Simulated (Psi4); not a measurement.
**C3H5N (SMILES C#CNC): HF/def2-SVPD (density fitting, sweep point 3)**

Wanted: energy and gradient of C3H5N. The job is set up through a Python script.

The calculation is run with Psi4 1.11.

## (1) Starting point

C3H5N: 9 atoms, total charge 0, spin state singlet. As SMILES, `C#CNC`. The shape is that of a PBE0-D4/def2-TZVP optimisation.

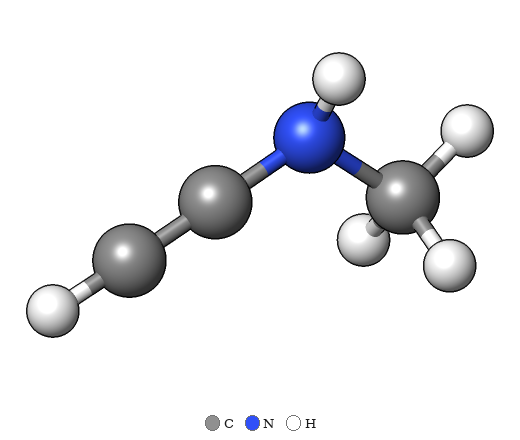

Viewed from a chosen angle; carbon grey, nitrogen blue, hydrogen white.

## (2) Energy and forces at HF/def2-SVPD (density fitting, sweep point 3)

File calc.py:

```python
import psi4

psi4.set_memory(1600000000)
psi4.set_num_threads(1)
psi4.core.set_output_file('c3h5n.out', False)

mol = psi4.geometry("""
0 1
C     -0.615800     0.605500    -2.023900
C      0.009300     0.441800    -1.008400
N      0.709600     0.206000     0.106500
C      0.090000    -0.595800     1.147700
H     -1.153700     0.750900    -2.928500
H      1.229300     1.001900     0.443900
H      0.825700    -0.788400     1.929400
H     -0.216300    -1.552100     0.723200
H     -0.789500    -0.115900     1.592900
symmetry c1
""")

psi4.set_options({
    'basis': 'def2-SVPD',
    'scf_type': 'df',
    'guess': 'gwh',
})

result, w = psi4.gradient('hf', return_wfn=True)
print('gradient / Eh bohr^-1')
print(result.np.round(6))
print(f'energy = {w.energy():.10f} Eh')
for k, v in sorted(psi4.core.scalar_variables().items()):
    print(f'{k:45s} {v:18.10f}')
```

Started as:

```bash
python calc.py
```

c3h5n.out:

```text
gradient() will perform analytic gradient computation.

   => Loading Basis Set <=

    Name: DEF2-SVPD
    Role: ORBITAL
    Keyword: BASIS

         ---------------------------------------------------------
                                   SCF
                              RHF Reference
                        1 Threads,   1525 MiB Core
         ---------------------------------------------------------

  ==> Geometry <==

    Molecular point group: c1
    Full point group: C1

    Geometry (in Angstrom), charge = 0, multiplicity = 1:

       Center              X                  Y                   Z               Mass
    ------------   -----------------  -----------------  -----------------  -----------------
         C           -0.681808692471     0.467541712225    -1.672366198433    12.000000000000
         C           -0.056708692471     0.303841712225    -0.656866198433    12.000000000000
         N            0.643591307529     0.068041712225     0.458033801567    14.003074004430
[... 5 lines of this table left out ...]
         H           -0.855508692471    -0.253858287775     1.944433801567     1.007825032230

  Running in c1 symmetry.

[... 84 lines left out ...]
   @DF-RHF iter   1:  -166.86392195254652   -1.66864e+02   3.12678e-02 ADIIS/DIIS
[... 2 lines left out ...]
   @DF-RHF iter   4:  -170.69718743765728   -1.10756e+00   2.40740e-03 ADIIS/DIIS
[... 2 lines left out ...]
   @DF-RHF iter   7:  -170.76032842744752   -2.19438e-04   4.27653e-05 DIIS
[... 2 lines left out ...]
   @DF-RHF iter  10:  -170.76037407214301   -3.39212e-06   3.96970e-06 DIIS
[... 2 lines left out ...]
   @DF-RHF iter  13:  -170.76037469443904   -1.42055e-09   7.08699e-08 DIIS
[... 2 lines left out ...]
  Energy and wave function converged.
[... 32 lines left out ...]
    Nuclear Repulsion Energy =            105.6609849530604066
[... 2 lines left out ...]
    Total Energy =                       -170.7603746945649448
[... 16 lines left out ...]
 Dipole Z            :         -2.6196701            3.2972207            0.6775506
[... 25 lines left out ...]
  Nuclear repulsion =  105.660984953060407

  ==> Basis Set <==

  Basis Set: DEF2-SVPD
    Blend: DEF2-SVPD
    Number of shells: 52
    Number of basis functions: 120
    Number of Cartesian functions: 128
    Spherical Harmonics?: true
    Max angular momentum: 2

  ==> DFJKGrad: Density-Fitted SCF Gradients <==

    Gradient:                    1
    J tasked:                  Yes
    K tasked:                  Yes
    wK tasked:                  No
    Integrals threads:           1
    Memory [MiB]:             1144
    Schwarz Cutoff:          1E-12
    Fitting Condition:       1E-10

   => Auxiliary Basis Set <=

  Basis Set: (DEF2-SVPD AUX)
    Blend: DEF2-UNIVERSAL-JKFIT
    Number of shells: 130
    Number of basis functions: 392
    Number of Cartesian functions: 460
    Spherical Harmonics?: true
    Max angular momentum: 4

  -Total Gradient:
     Atom            X                  Y                   Z
    ------   -----------------  -----------------  -----------------
       1       -0.011322037452     0.002449161253    -0.018603673611
       2        0.014643472834    -0.003834819328     0.026855201921
       3       -0.006935467773    -0.006734514655    -0.011881516876
[... 5 lines of this table left out ...]
       9       -0.002141942390     0.000475066620     0.001180202460

	total time  =          2 seconds =       0.03 minutes
```

Standard output:

```text
gradient / Eh bohr^-1
[[-1.1322e-02  2.4490e-03 -1.8604e-02]
 [ 1.4643e-02 -3.8350e-03  2.6855e-02]
 [-6.9350e-03 -6.7350e-03 -1.1882e-02]
 [ 2.6700e-04  2.7740e-03 -1.2560e-03]
 [ 8.8000e-05 -8.4000e-05 -2.3600e-04]
 [ 4.3550e-03  7.0580e-03  3.8990e-03]
 [ 1.4770e-03 -5.4700e-04  1.1800e-03]
 [-4.3100e-04 -1.5560e-03 -1.1380e-03]
 [-2.1420e-03  4.7500e-04  1.1800e-03]]
energy = -170.7603746946 Eh
CURRENT ENERGY                                   -170.7603746946
CURRENT REFERENCE ENERGY                         -170.7603746946
DD SOLVATION ENERGY                                 0.0000000000
HF KINETIC ENERGY                                 169.7534736454
HF POTENTIAL ENERGY                              -340.5138483400
HF TOTAL ENERGY                                  -170.7603746946
HF VIRIAL RATIO                                     2.0059315490
NUCLEAR REPULSION ENERGY                          105.6609849531
ONE-ELECTRON ENERGY                              -438.8798948777
PCM POLARIZATION ENERGY                             0.0000000000
PE ENERGY                                           0.0000000000
SCF ITERATION ENERGY                             -170.7603746946
SCF ITERATIONS                                     15.0000000000
SCF TOTAL ENERGY                                 -170.7603746946
TWO-ELECTRON ENERGY                               162.4585352301
```

Wall time 5.7 s (1 thread of Intel Xeon Platinum 8175M at 2.50GHz (Skylake/Cascade Lake), shared host); peak memory 0.24 GiB.

## (3) Results

Level: HF/def2-SVPD (density fitting, sweep point 3).

| quantity | value |
| --- | --- |
| total energy | -170.76037 Eh |
| dipole moment | 1.74 D |
| HOMO energy | -9.11 eV |
| LUMO energy | 2.61 eV |
| HOMO–LUMO gap | 11.72 eV |
| largest force on an atom | 1.585 eV/Å |

In words: The largest force is 1.59 eV/Å: the shape isn't a stationary point for this species at this level.
